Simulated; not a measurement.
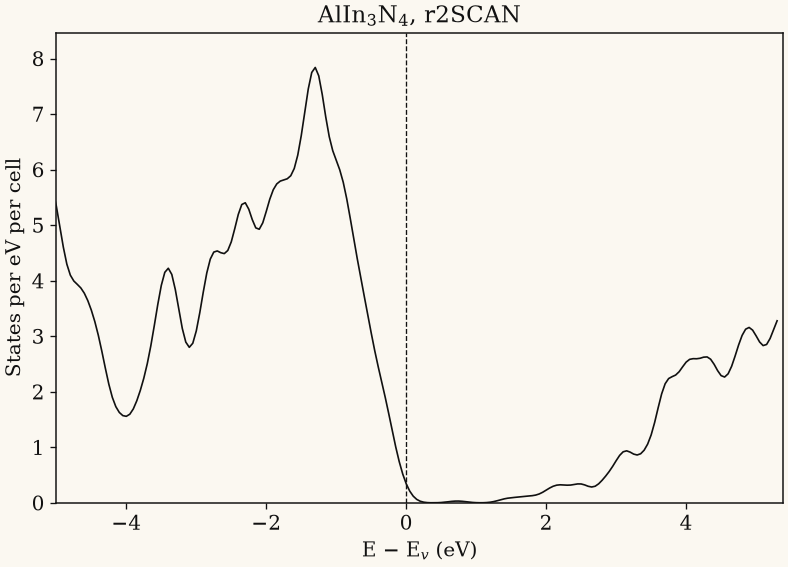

Density of states. Energies are counted from the top of the valence band. The curve is built from the levels of the k mesh with Gaussians 0.3 eV wide, which also blur the band edges.

Structure: AlIn₃N₄, space group Pm, 8 atoms in the cell; a = 5.55 Å, b = 3.42 Å, c = 5.97 Å, α = 90.00°, β = 90.23°, γ = 90.00°.

Method: DFT, r2SCAN, plane waves, PAW, no spin polarisation, 6×8×4 k mesh, 500 eV cutoff.

Metal or insulator, going by the density of states?

There is a gap; over the k points computed it is 0.73 eV (direct among those points).

Where is the tallest peak of the filled states in the window?

Within the window shown, the tallest peak of the filled states lies 1.3 eV under the valence-band top, at about 7.8 states per eV and cell.

The r2SCAN single point behind this (8 atoms in its input) took 24 s on 4 threads of Arm Neoverse V2. The host was shared with other jobs. The program was a development build.
